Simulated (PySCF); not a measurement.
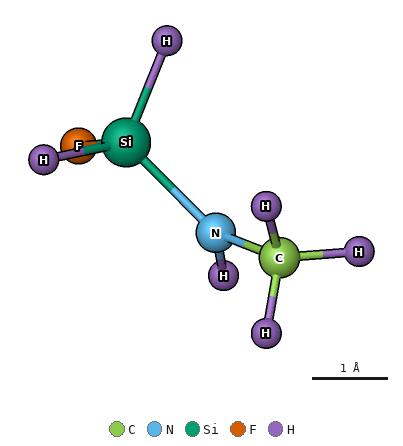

*The structure (ball-and-stick view, seen at a tilt).*

# CH6FNSi: NMR shielding calculation

The run: NMR shielding calculation of CH6FNSi. Method and program: GIAO OPBE/pcSseg-2 NMR shielding, non-relativistic, gas phase (PySCF 2.14.0).

The geometry comes from this level: PBE0-D3(BJ)/def2-SVP. Figures and captions count atoms from 1; the log counts them from 0 in places.

**The program's output**
```
coarse grid: 8584 points
cycle   1  E = -485.7393179610  dE =  1.460e-01  |g| = 7.123e-01  |ddm| = 2.192e+00
cycle   2  E = -485.4864185714  dE =  2.529e-01  |g| = 1.394e+00  |ddm| = 1.301e+00
cycle   3  E = -485.8301175610  dE = -3.437e-01  |g| = 1.007e-01  |ddm| = 9.192e-01
cycle   4  E = -485.8315454649  dE = -1.428e-03  |g| = 6.247e-02  |ddm| = 1.018e-01
cycle   5  E = -485.8323131236  dE = -7.677e-04  |g| = 1.552e-02  |ddm| = 4.535e-02
cycle   6  E = -485.8323605891  dE = -4.747e-05  |g| = 6.587e-03  |ddm| = 1.352e-02
cycle   7  E = -485.8323691199  dE = -8.531e-06  |g| = 1.073e-03  |ddm| = 3.663e-03
final grid: 77968 points
cycle   8  E = -485.8316739962  dE = -1.770e-04  |g| = 2.032e-02  |ddm| = 4.668e-02
cycle   9  E = -485.8315433055  dE =  1.307e-04  |g| = 3.460e-02  |ddm| = 2.387e-02
cycle  10  E = -485.8317338014  dE = -1.905e-04  |g| = 2.859e-03  |ddm| = 1.642e-02
cycle  11  E = -485.8317346913  dE = -8.899e-07  |g| = 1.184e-03  |ddm| = 1.862e-03
cycle  12  E = -485.8317350229  dE = -3.316e-07  |g| = 1.627e-04  |ddm| = 8.081e-04
cycle  13  E = -485.8317350248  dE = -1.922e-09  |g| = 1.256e-04  |ddm| = 1.680e-04
cycle  14  E = -485.8317350281  dE = -3.261e-09  |g| = 9.038e-06  |ddm| = 7.388e-05
cycle  15  E = -485.8317350281  dE = -1.364e-11  |g| = 2.432e-06  |ddm| = 8.333e-06
```

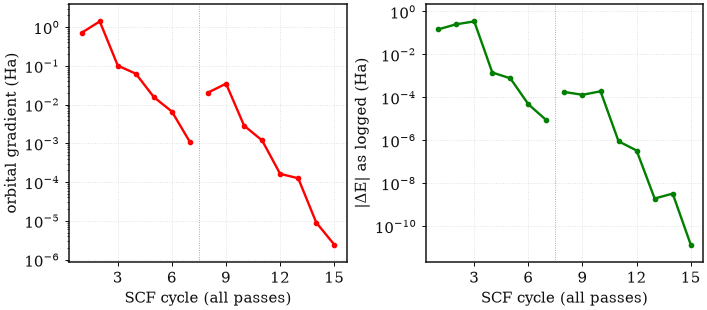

*Convergence of the self-consistent field: orbital gradient and size of the energy change against the SCF cycle. The dotted line marks the change from a coarse to the final integration grid.*

The first 7 cycles use a coarse grid, the final grid takes over at cycle 8, and the field converges after 15 cycles in all.

```
converged SCF energy = -485.8317350281

GIAO shielding tensors (ppm)
atom      isotropic    diamagn.    paramagn.     s11        s22        s33       span
  0 C      156.510     240.641     -84.130    128.625    154.101    186.804     58.179
  1 N      250.353     321.320     -70.966    198.568    262.947    289.545     90.977
  2 Si     370.977     876.898    -505.922    333.616    363.281    416.034     82.418
  3 F      369.948     467.374     -97.425    316.356    379.813    413.676     97.320
  4 H       28.499      27.648       0.850     23.271     26.692     35.534     12.263
  5 H       28.844      29.380      -0.536     25.152     26.941     34.439      9.287
  6 H       28.501      27.482       1.019     23.309     26.699     35.495     12.186
  7 H       31.314      32.526      -1.212     22.516     30.178     41.248     18.731
  8 H       25.684      28.983      -3.299     22.896     23.812     30.344      7.448
  9 H       25.729      28.957      -3.229     22.936     23.901     30.349      7.413
```

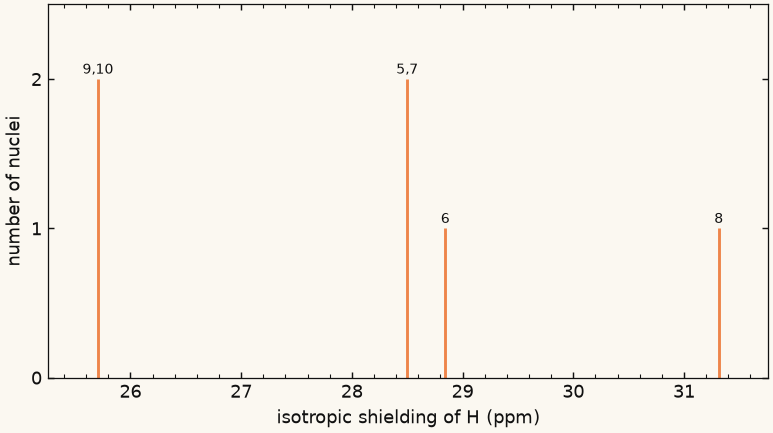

*Isotropic shieldings of the hydrogen nuclei in this fixed geometry, labelled by atom number; shielding grows to the right, so chemical shift grows to the left.*

The least shielded is H9 (25.7 ppm), the most shielded H8 (31.3 ppm).

This output came from the following input.

**Input**
```
{"job": {"kind": "nmr", "xc": "OPBE", "basis": "pcSseg-2", "pop": false}, "charge": 0, "multiplicity": 1}
C     -1.599360    -0.296486     0.022860
N     -0.329084     0.265764    -0.359095
Si     1.202891    -0.169639     0.270288
F      2.275273     0.762191    -0.517744
H     -2.265729     0.436725     0.512895
H     -1.451549    -1.116250     0.744484
H     -2.147479    -0.729357    -0.833169
H     -0.366677     1.021249    -1.033026
H      1.356626     0.101315     1.731449
H      1.548986    -1.600361     0.017786
```

The first line tells a small driver script what to run in PySCF; the rest is the geometry in Å.

**Key numbers**

| quantity | value |
| --- | --- |
| outcome | converged |
| total energy | −485.831735 hartree |
| HOMO | −5.57 eV |
| LUMO | −0.58 eV |
| dipole moment | 2.03 D |
| isotropic shielding, C | 156.5 ppm |
| isotropic shielding, N | 250.4 ppm |
| isotropic shielding, Si | 371.0 ppm |
| isotropic shielding, F | 369.9 ppm |
| isotropic shielding, H | 25.7 to 31.3 ppm |
| hardware | 1 CPU thread, shared host |
| wall time | 48 s |
| peak memory | 0.78 GiB |
